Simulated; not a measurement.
Geometry relaxation of YPd (part 1 of 2)

The run: geometry relaxation of YPd (4 atoms in the cell). Method and program: DFT r2SCAN, scalar-relativistic, plane waves, PAW, no spin polarisation.

The structure was built on a prototype by a generator; it need not be a known phase. It belongs to a series of runs on one base structure; here: Gd -> Y on all its sites, cell and atoms relaxed.

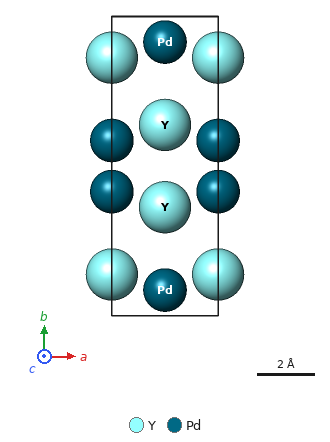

**Figure 1.** The input geometry (spheres-only view of the cell 2 times as large as that of the calculation, set on its symmetry axes, along the c axis). An atom can appear more than once, as a periodic image.

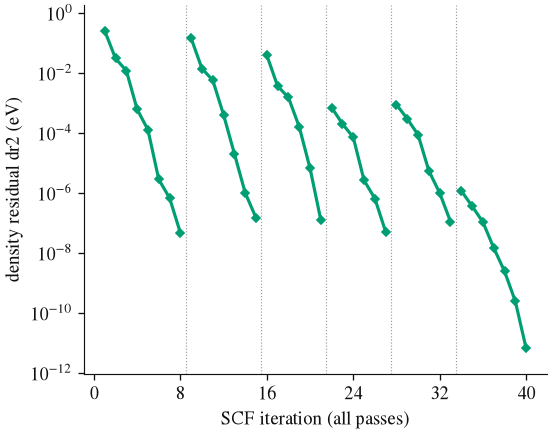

**Figure 2.** Convergence of the self-consistent field: density residual dr2 against the SCF iteration. The dotted lines part the SCF passes of the relaxation: geometry steps, rejected trials and re-solves on a re-selected basis. The 6 passes take 6 to 8 iterations each, 40 in all.

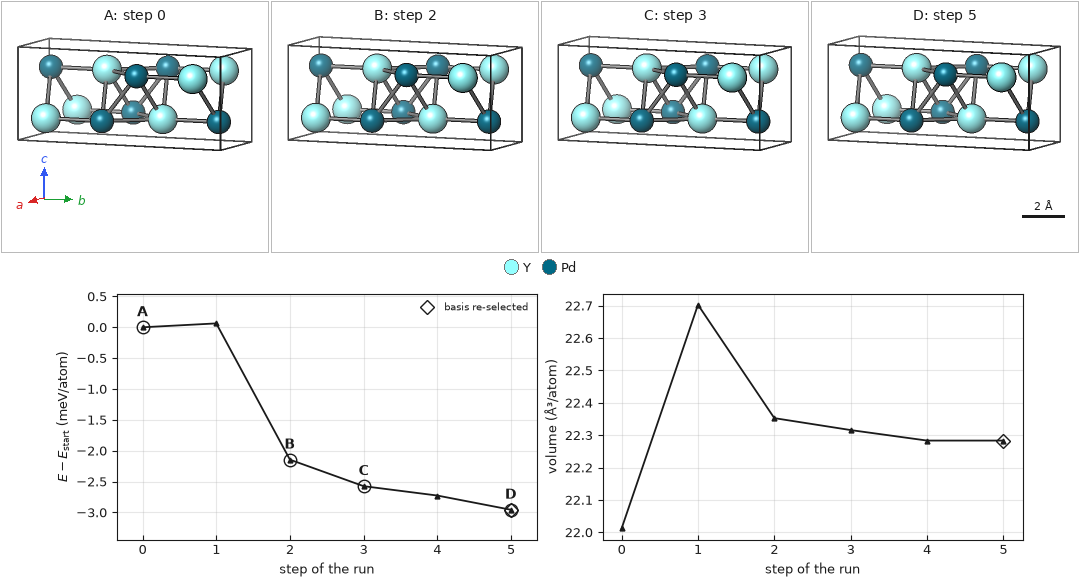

**Figure 3.** Frames of the relaxation (ball-and-stick view of the cell 2 times as large as that of the calculation, set on its symmetry axes, seen slightly off an axis) above the curves, on which the letters mark them (the first geometry is step 0 here and step 1 in the log).

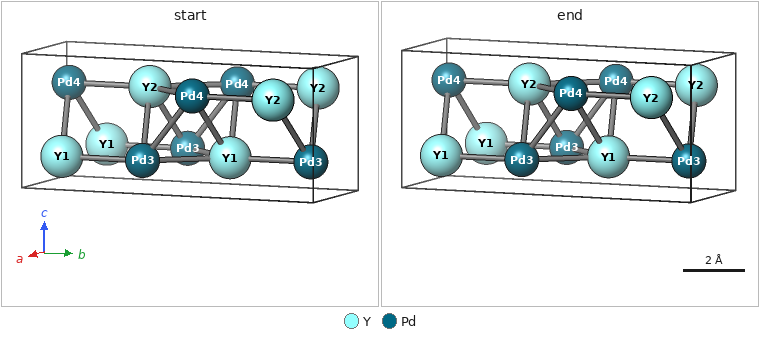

**Figure 4.** Before (left) and after (right) the relaxation, at one scale (ball-and-stick view of the cell 2 times as large as that of the calculation, set on its symmetry axes, seen slightly off an axis). The largest moves relative to the cell, 0.007 Å, are those of Y1 and Y2. Largest moves by element: Y 0.007 Å, Pd 0.001 Å. The volume changes by +1.2 %, with a 3.740 → 3.727 Å (−0.3 %), b 10.530 → 10.446 Å (−0.8 %), c 4.472 → 4.579 Å (+2.4 %). Distances before and after: Y1–Pd4 2.966 → 3.001 Å, Pd3–Pd4 2.870 → 2.902 Å, Y1–Pd3 3.002 → 2.977 Å. The space group stays Cmcm (No. 63). After 4 geometry steps the energy has fallen by 2.7 meV per atom. The largest force component goes from 0.012 to 0.0012 eV/Å. Pressure: 1.30 GPa at the start and 0.03 GPa at the end. A last SCF at the same geometry on a re-selected plane-wave basis shifts the energy by −0.2 meV per atom. (Atoms are counted from 1 in the order of the input.)

The input that produced these results follows, with the program's output.

### Input file
```yaml
crystal:
  lattice:
    - [1.8697635995, -5.2649174535, 0.0]
    - [1.8697635995, 5.2649174535, 0.0]
    - [0.0, 0.0, 4.4721563991]
  atoms:
    - { symbol: "Y", position: [0.8623627194, 0.1376372806, 0.25] }
    - { symbol: "Y", position: [0.1376372806, 0.8623627194, 0.75] }
    - { symbol: Pd, position: [0.5854569776, 0.4145430224, 0.25] }
    - { symbol: Pd, position: [0.4145430224, 0.5854569776, 0.75] }
basis:
  ecutwfc: 500
kpoints:
  mp_grid: { grid: [10, 10, 8] }
hamiltonian:
  xc: r2scan
scf:
  occupations: { method: gaussian, width: 0.05 }
output:
  forces: true
  stress: true
  eigenvalues: true
relax:
  adjacent_minimum: "off"
  f_tol: 0.01
  max_steps: 50
  cell: { stress_tol: 0.1 }
```

Launch command:
```bash
dft run input.yaml --threads 8 --pin off --max-ram 14336MiB --backend cpu --events-out ev --progress --plain --runs-dir out
```

### Output
```
Engine: dft, aarch64-unknown-linux-gnu
Pseudopotentials: kind: paw
Pseudopotential: Y, paw, valence charge 11, recommended cutoff 500 eV (meta_gga), Y.paw
Pseudopotential: Pd, paw, valence charge 18, recommended cutoff 500 eV (meta_gga), Pd.paw
Functional definition: r2SCAN
  parameter k0 = 0.174
  parameter k1 = 0.065
  parameter a1 = 4.9479
  exchange = r2scan_x(k0 = k0, k1 = k1, a1 = a1)
  correlation = r2scan_c
Crystal: 4 atoms, lattice volume = 88.049 Å³
Basis set: ecut = 500 eV, 2221 PW (Γ), exchange–correlation on 180×180×144 points (64 copies of the dense FFT grid, shifted against one another)
Bands: 35, of which v1, the nominal top of the filled ones, is band 29 counted from 1 (28 counted from 0)
Symmetry: 8 space group operations
Space group: Cmcm (ITA 63), of the structure as read, at distance tolerance 4.4e-5 Å
k-points: 155 of 800
Non-local potential: Y, projectors of the file, l = 0: 3, l = 1: 2, l = 2: 2, l = 3: 1
Non-local potential: Pd, projectors of the file, l = 0: 2, l = 1: 2, l = 2: 2, l = 3: 1
PAW form: soft (Blöchl's): semilocal exchange-correlation on the pseudo side does not see the compensation charge
PAW frozen core: Y, regenerated for the run's functional (the file was generated under x = pbe(κ = 0.804, μ = 0.2195149727645171), c = pbe(β = 0.06672455060314922))
PAW frozen core: Pd, regenerated for the run's functional (the file was generated under x = pbe(κ = 0.804, μ = 0.2195149727645171), c = pbe(β = 0.06672455060314922))
PAW one-centre angular grid: Y, 590 points (default); XC on 160 Gauss nodes
PAW one-centre angular grid: Pd, 590 points (default); XC on 160 Gauss nodes
Initial density: superposition of atomic densities (neutral atoms: chi_scale 0, normalization atom), corrected by the library's trained network
Initial wavefunctions: pseudopotential atomic-orbital guess
Functional: x = r2scan, c = r2scan; τ floored in thin density (d = 2e-4 eV/Å³)
SCF iter   1: F=—  HF=-21694.609830 eV  |F-HF|=—  |Δ(HF+E_count)|=         —  Δρ=1.32e-2  dr2=2.48e-1  dr2_τ=5.22e-2  ethr=1.77e-3  ⟨swp⟩=5.6  Hψ=19554  notcnv=0  defer=12
preconditioner: auto → Kerker (q_TF=auto, 2.545 Å⁻¹)  [metal: Δε(μ)=0.020 eV  Ē_g=11.597 eV  σ=0.050 eV  W_gap=0.22  n_scr=26 (ndim 8)  ℏωp=24.4 eV  f_vac=0.000  D(μ)=2.83/eV (n_scr^D=22)]
SCF iter   2: F=—  HF=-21694.679882 eV  |F-HF|=—  |Δ(HF+E_count)|=   7.01e-2  Δρ=6.33e-3  dr2=2.97e-2  dr2_τ=4.26e-3  ethr=4.27e-4  ⟨swp⟩=2.0  Hψ=8996  notcnv=0  defer=193
SCF iter   3: F=—  HF=-21694.677216 eV  |F-HF|=—  |Δ(HF+E_count)|=   2.67e-3  Δρ=2.81e-3  dr2=1.16e-2  dr2_τ=3.30e-4  ethr=5.13e-5  ⟨swp⟩=2.6  Hψ=9682  notcnv=0  defer=193
SCF iter   4: F=—  HF=-21694.676202 eV  |F-HF|=—  |Δ(HF+E_count)|=   1.01e-3  Δρ=9.09e-4  dr2=5.97e-4  dr2_τ=6.99e-5  ethr=2.00e-5  ⟨swp⟩=2.1  Hψ=7202  notcnv=0  defer=193
SCF iter   5: F=—  HF=-21694.676361 eV  |F-HF|=—  |Δ(HF+E_count)|=   1.59e-4  Δρ=2.57e-4  dr2=1.24e-4  dr2_τ=7.05e-6  ethr=1.03e-6  ⟨swp⟩=2.0  Hψ=7227  notcnv=0  defer=193
SCF iter   6: F=—  HF=-21694.676388 eV  |F-HF|=—  |Δ(HF+E_count)|=   2.76e-5  Δρ=6.16e-5  dr2=2.75e-6  dr2_τ=7.02e-8  ethr=2.15e-7  ⟨swp⟩=2.0  Hψ=7334  notcnv=0  defer=193
SCF iter   7: F=—  HF=-21694.676464 eV  |F-HF|=—  |Δ(HF+E_count)|=   7.57e-5  Δρ=2.23e-5  dr2=6.62e-7  dr2_τ=2.07e-8  ethr=4.75e-9  ⟨swp⟩=2.0  Hψ=8166  notcnv=0  defer=193
SCF iter   8: F=-21694.676464 eV  HF=-21694.676464 eV  |F-HF|=4.73e-9  |Δ(HF+E_count)|=   4.60e-7  Δρ=5.45e-6  dr2=4.54e-8  dr2_τ=3.57e-9  ethr=1.72e-10  ⟨swp⟩=7.9  Hψ=23055  notcnv=0
SCF 1 converged in 8 iterations: F = -21694.676464 eV  dr2 = 4.54e-8
  greatest PAW one-centre occupation: 1.003 electrons in one spin orbital (limit 2), on the Pd atom at site 3 (counted from 0), in its partial waves of l = 0
relax step   1: F+E_penalty+E_count = -21694.67646427 eV  Δ(F+E_penalty+E_count) = +0.000e0 eV  max|allowed force component| = 1.242e-2 eV/Å  Δτ_max = 0.0000 Å  P = +1.298 GPa  Ω = 88.049 Å³  (8 SCF iters, dr2 threshold 1.00e-7 eV, accepted)
Crystal: 4 atoms, lattice volume = 90.812 Å³
Basis set: ecut = 500 eV, 2301 PW (Γ), exchange–correlation on 180×180×144 points (64 copies of the dense FFT grid, shifted against one another)
Initial density: handed on by an earlier stage of this run
Initial wavefunctions: those handed on with the density
iter 1 solved again at ethr=2.39e-4 eV; its pass at ethr=3.10e-3 eV (dr2=1.39e-1 eV) is discarded
SCF iter   1: F=—  HF=-21694.584809 eV  |F-HF|=—  |Δ(HF+E_count)|=         —  Δρ=8.81e-3  dr2=1.39e-1  dr2_τ=6.87e-2  ethr=2.39e-4  ⟨swp⟩=1.1  Hψ=29665  notcnv=0
preconditioner: auto → Kerker (q_TF=auto, 2.532 Å⁻¹)  [metal: Δε(μ)=0.001 eV  Ē_g=11.506 eV  σ=0.050 eV  W_gap=0.01  n_scr=26 (ndim 8)  ℏωp=24.0 eV  f_vac=0.000  D(μ)=2.70/eV (n_scr^D=20)]
SCF iter   2: F=—  HF=-21694.677873 eV  |F-HF|=—  |Δ(HF+E_count)|=   9.31e-2  Δρ=4.12e-3  dr2=1.36e-2  dr2_τ=4.43e-3  ethr=2.39e-4  ⟨swp⟩=2.0  Hψ=8271  notcnv=0
SCF iter   3: F=—  HF=-21694.677037 eV  |F-HF|=—  |Δ(HF+E_count)|=   8.36e-4  Δρ=1.70e-3  dr2=5.59e-3  dr2_τ=1.33e-4  ethr=2.34e-5  ⟨swp⟩=2.2  Hψ=8621  notcnv=0
SCF iter   4: F=—  HF=-21694.676186 eV  |F-HF|=—  |Δ(HF+E_count)|=   8.52e-4  Δρ=3.45e-4  dr2=3.91e-4  dr2_τ=5.38e-6  ethr=9.64e-6  ⟨swp⟩=2.0  Hψ=7392  notcnv=0
SCF iter   5: F=—  HF=-21694.676210 eV  |F-HF|=—  |Δ(HF+E_count)|=   2.42e-5  Δρ=8.99e-5  dr2=1.97e-5  dr2_τ=5.36e-7  ethr=6.74e-7  ⟨swp⟩=2.1  Hψ=6724  notcnv=0
SCF iter   6: F=—  HF=-21694.676211 eV  |F-HF|=—  |Δ(HF+E_count)|=   1.61e-6  Δρ=2.42e-5  dr2=9.86e-7  dr2_τ=8.38e-8  ethr=3.40e-8  ⟨swp⟩=2.0  Hψ=7376  notcnv=0
SCF iter   7: F=-21694.676212 eV  HF=-21694.676212 eV  |F-HF|=6.69e-8  |Δ(HF+E_count)|=   4.71e-7  Δρ=9.41e-6  dr2=1.44e-7  dr2_τ=3.96e-9  ethr=6.90e-10  ⟨swp⟩=6.7  Hψ=21128  notcnv=0
SCF 2 converged in 7 iterations: F = -21694.676212 eV  dr2 = 1.44e-7
relax step   2: F+E_penalty+E_count = -21694.67621187 eV  Δ(F+E_penalty+E_count) = +2.524e-4 eV  max|allowed force component| = 3.003e-2 eV/Å  Δτ_max = 0.0107 Å  P = -1.576 GPa  Ω = 90.812 Å³  energy of the carried Pulay correction = -1.981e-3 eV  (7 SCF iters, dr2 threshold 4.00e-7 eV, accepted)
Crystal: 4 atoms, lattice volume = 89.411 Å³
Basis set: ecut = 500 eV, 2257 PW (Γ), exchange–correlation on 180×180×144 points (64 copies of the dense FFT grid, shifted against one another)
iter 1 solved again at ethr=6.72e-5 eV; its pass at ethr=3.10e-3 eV (dr2=3.90e-2 eV) is discarded
SCF iter   1: F=—  HF=-21694.661443 eV  |F-HF|=—  |Δ(HF+E_count)|=         —  Δρ=4.53e-3  dr2=3.81e-2  dr2_τ=2.13e-2  ethr=6.72e-5  ⟨swp⟩=1.0  Hψ=25022  notcnv=0
preconditioner: auto → Kerker (q_TF=auto, 2.538 Å⁻¹)  [metal: Δε(μ)=0.005 eV  Ē_g=11.481 eV  σ=0.050 eV  W_gap=0.05  n_scr=26 (ndim 8)  ℏωp=24.2 eV  f_vac=0.000  D(μ)=2.59/eV (n_scr^D=20)]
SCF iter   2: F=—  HF=-21694.685359 eV  |F-HF|=—  |Δ(HF+E_count)|=   2.39e-2  Δρ=2.02e-3  dr2=3.56e-3  dr2_τ=1.11e-3  ethr=6.56e-5  ⟨swp⟩=2.0  Hψ=8245  notcnv=0
SCF iter   3: F=—  HF=-21694.685192 eV  |F-HF|=—  |Δ(HF+E_count)|=   1.67e-4  Δρ=8.66e-4  dr2=1.49e-3  dr2_τ=3.78e-5  ethr=6.15e-6  ⟨swp⟩=2.3  Hψ=6761  notcnv=0
SCF iter   4: F=—  HF=-21694.684994 eV  |F-HF|=—  |Δ(HF+E_count)|=   1.98e-4  Δρ=2.23e-4  dr2=1.56e-4  dr2_τ=8.07e-7  ethr=2.57e-6  ⟨swp⟩=2.5  Hψ=7403  notcnv=0
SCF iter   5: F=—  HF=-21694.685040 eV  |F-HF|=—  |Δ(HF+E_count)|=   4.62e-5  Δρ=5.07e-5  dr2=6.49e-6  dr2_τ=1.23e-7  ethr=2.68e-7  ⟨swp⟩=2.1  Hψ=7115  notcnv=0
SCF iter   6: F=-21694.685040 eV  HF=-21694.685040 eV  |F-HF|=2.79e-8  |Δ(HF+E_count)|=   1.28e-7  Δρ=1.03e-5  dr2=1.21e-7  dr2_τ=1.82e-8  ethr=6.90e-10  ⟨swp⟩=4.0  Hψ=24180  notcnv=0
SCF 3 converged in 6 iterations: F = -21694.685040 eV  dr2 = 1.21e-7
relax step   3: F+E_penalty+E_count = -21694.68504016 eV  Δ(F+E_penalty+E_count) = -8.828e-3 eV  max|allowed force component| = 3.878e-2 eV/Å  Δτ_max = 0.0090 Å  P = -0.273 GPa  Ω = 89.411 Å³  energy of the carried Pulay correction = -9.843e-4 eV  (6 SCF iters, dr2 threshold 4.00e-7 eV, accepted)
Crystal: 4 atoms, lattice volume = 89.264 Å³
Basis set: ecut = 500 eV, 2241 PW (Γ), exchange–correlation on 180×180×144 points (64 copies of the dense FFT grid, shifted against one another)
iter 1 solved again at ethr=1.26e-6 eV; its pass at ethr=3.10e-3 eV (dr2=7.34e-4 eV) is discarded
```

The r2SCAN cell relaxation behind this (4 atoms in its input) took 45 s (wall time) on 8 threads of Arm Neoverse V1, with a peak memory of 1.1 GiB. The host was shared, so the time is rough. The program was a development build.
